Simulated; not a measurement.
# Counting the atoms in a cell of CdHg₃Te₄

CdHg₃Te₄ (space group P4̄3m, No. 215), a = 6.505 Å. Cell and atoms were relaxed with PBEsol.

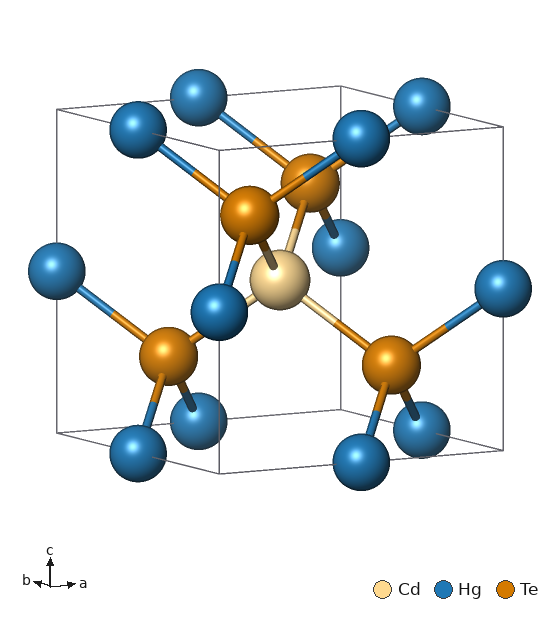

The picture shows more atoms than one cell owns: a corner is shared by eight cells, an edge by four and a face by two. That gives:

| element | place | drawn | share of each | atoms |
| --- | --- | --- | --- | --- |
| Cd | inside | 1 | 1 | 1 |
| Hg | on an edge | 12 | 1/4 | 3 |
| Te | inside | 4 | 1 | 4 |

So the cell holds 1 Cd, 3 Hg and 4 Te, which is one formula unit of CdHg₃Te₄.

Its volume is 275.26 Å³ and the atoms in it weigh 1224.59 u, so the density is 1224.59 × 1.6605 / 275.26 = 7.39 g/cm³.

The structure was constructed for the calculation and doesn't come from an experiment.

Run time: 26 s on 4 threads of Arm Neoverse V2, shared host (cell relaxation, PBEsol, CdHg3Te4, 8 atoms, k-mesh 6×6×6, cutoff 420 eV).
